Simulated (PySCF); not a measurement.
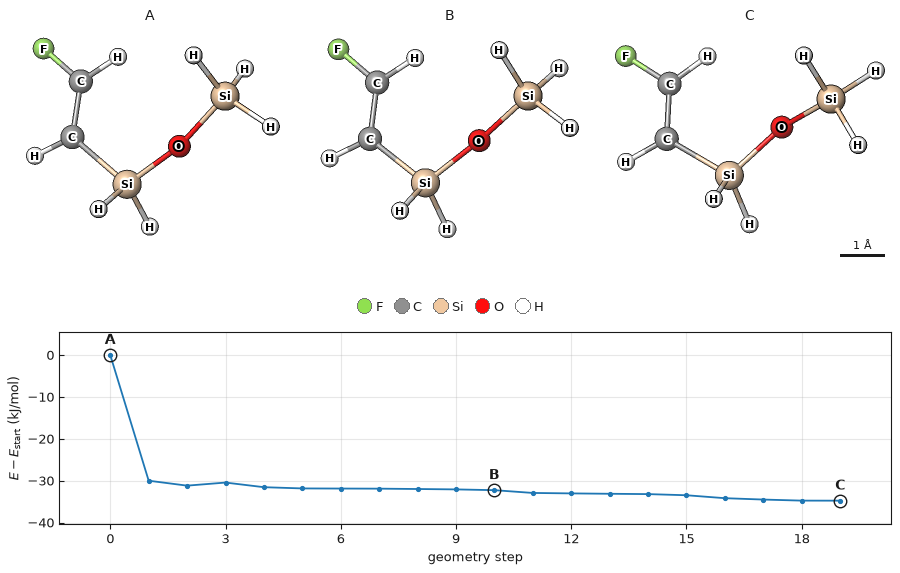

Frames of a relaxation of C2H7FOSi2, marked on the history of the run. Style: ball-and-stick. Shown at a tilt.

The start comes from GFN2-xTB. Its atoms were then displaced at random by about 0.01 Å.

All numbers below come from PBE0-D3(BJ)/def2-SVP geometry optimisation, gas phase in PySCF. 

**Describe the path.**

Over 19 geometry steps the energy falls by 34.8 kJ/mol. The largest move after the best rigid fit is that of an H atom, 0.87 Å. By element the largest moves are H 0.87 Å, O 0.65 Å, F 0.46 Å, C 0.32 Å, Si 0.24 Å. Among the contacts that change: O–Si 1.581 → 1.662 Å, C–Si 1.921 → 1.854 Å, H–Si 1.438 → 1.493 Å, C–H 1.045 → 1.096 Å. Bond angles that change, for instance: Si–O–Si 168.4° → 145.3°, O–Si–H 104.8° → 110.6°, H–Si–H 113.9° → 108.1°. From step 0 to 10: an H atom moves most (0.36 Å), energy −32.3 kJ/mol. From step 10 to 19: an H atom moves most (0.53 Å), energy −2.51 kJ/mol.

```json
{"step": "0", "E − E(0), kJ/mol": "0.00"}
{"step": "1", "E − E(0), kJ/mol": "-29.99"}
{"step": "2", "E − E(0), kJ/mol": "-31.17"}
{"step": "3", "E − E(0), kJ/mol": "-30.44"}
{"step": "4", "E − E(0), kJ/mol": "-31.54"}
{"step": "5", "E − E(0), kJ/mol": "-31.84"}
{"step": "6", "E − E(0), kJ/mol": "-31.87"}
{"step": "7", "E − E(0), kJ/mol": "-31.89"}
{"step": "8", "E − E(0), kJ/mol": "-31.98"}
{"step": "9", "E − E(0), kJ/mol": "-32.07"}
{"step": "10", "E − E(0), kJ/mol": "-32.25"}
{"step": "11", "E − E(0), kJ/mol": "-32.92"}
{"step": "12", "E − E(0), kJ/mol": "-33.02"}
{"step": "13", "E − E(0), kJ/mol": "-33.11"}
{"step": "14", "E − E(0), kJ/mol": "-33.19"}
{"step": "15", "E − E(0), kJ/mol": "-33.47"}
{"step": "16", "E − E(0), kJ/mol": "-34.17"}
{"step": "17", "E − E(0), kJ/mol": "-34.49"}
{"step": "18", "E − E(0), kJ/mol": "-34.75"}
{"step": "19", "E − E(0), kJ/mol": "-34.76"}
```

Cost: the PBE0-D3(BJ)/def2-SVP geometry optimisation behind this (13 atoms in its input) needed 1.9 min on one thread of Arm Neoverse V2, with a peak memory of 0.52 GiB. The host was shared with other jobs, which can slow a run.
